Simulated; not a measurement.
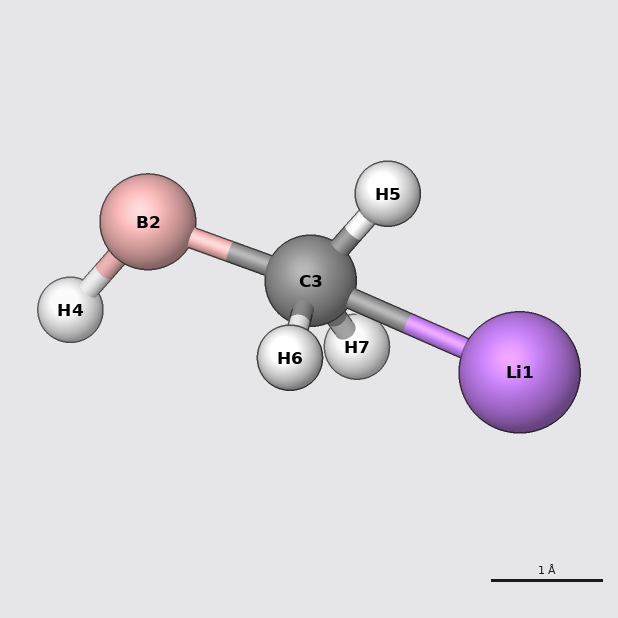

Orthographic view with a scale bar. The computed structure is the end point of a PBE0-D4/def2-TZVP optimisation. No frequency run is at hand to confirm it as a minimum.

Reconstruct the coordinates (Å) as seen: x to the right, y up, z towards the viewer, origin at the mean of the atomic positions.

```xyz
7
CH4BLi
Li   2.00  -0.67   0.47
B   -1.35   0.68  -0.20
C    0.12   0.15   0.06
H   -2.05  -0.11  -0.79
H    0.81   0.94   0.37
H   -0.07  -0.54   0.91
H    0.54  -0.44  -0.81
```

Run time: the PBE0-D4/def2-TZVP run behind this (7 atoms in its input) took 15 s of wall time on 2 threads of Intel Xeon Platinum 8488C. The host was shared, and the program was a development build.
